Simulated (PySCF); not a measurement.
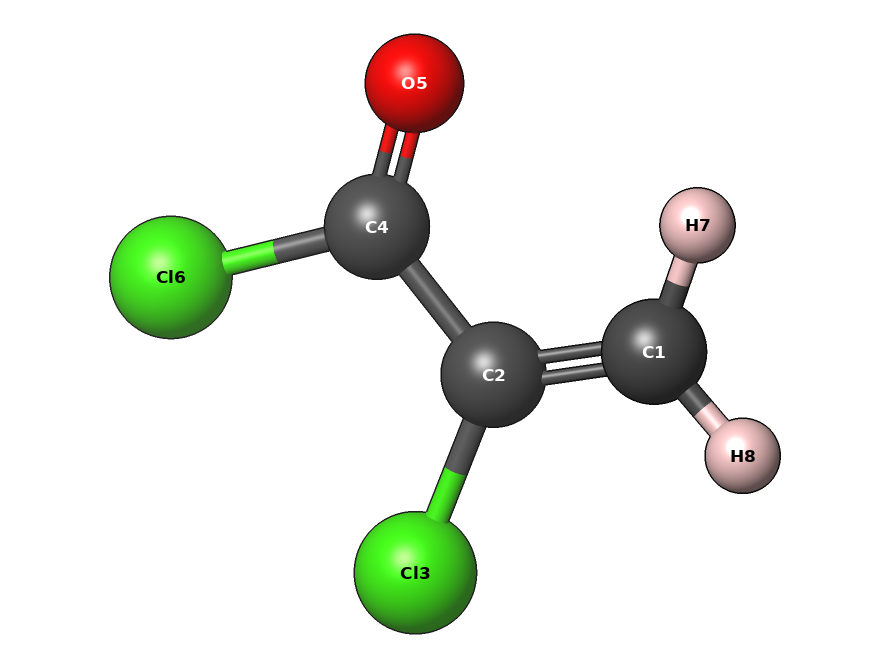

The computed structure is the end point of a GFN2-xTB optimisation. No frequency run is at hand to confirm it as a minimum. Properties computed with B3LYP/pcJ-1 indirect spin-spin coupling, non-relativistic, gas phase (PySCF 2.14.0). Isotopes: 13C, 1H, 17O.

Give the spin–spin coupling constants of these pairs, with the number of bonds between them: C1/C2, C1/H7, C1/H8, C2/C4, C4/O5, C1/C4, C2/H8, C2/H7, H7/H8, C1/O5, C4/H8, C4/H7.

| pair | bonds apart | J (Hz) |
| --- | --- | --- |
| C1, C2 | 1 | 91.9 |
| C1, H7 | 1 | 175.0 |
| C1, H8 | 1 | 175.4 |
| C2, C4 | 1 | 87.1 |
| C4, O5 | 1 | 25.3 |
| C1, C4 | 2 | 4.8 |
| C2, H8 | 2 | −4.9 |
| C2, H7 | 2 | 4.2 |
| H7, H8 | 2 | −2.5 |
| C1, O5 | 3 | −4.5 |
| C4, H8 | 3 | 12.5 |
| C4, H7 | 3 | 5.3 |

Run time: the B3LYP/pcJ-1 indirect spin-spin coupling run behind this (8 atoms in its input) took 66 s on one thread (processor not recorded).
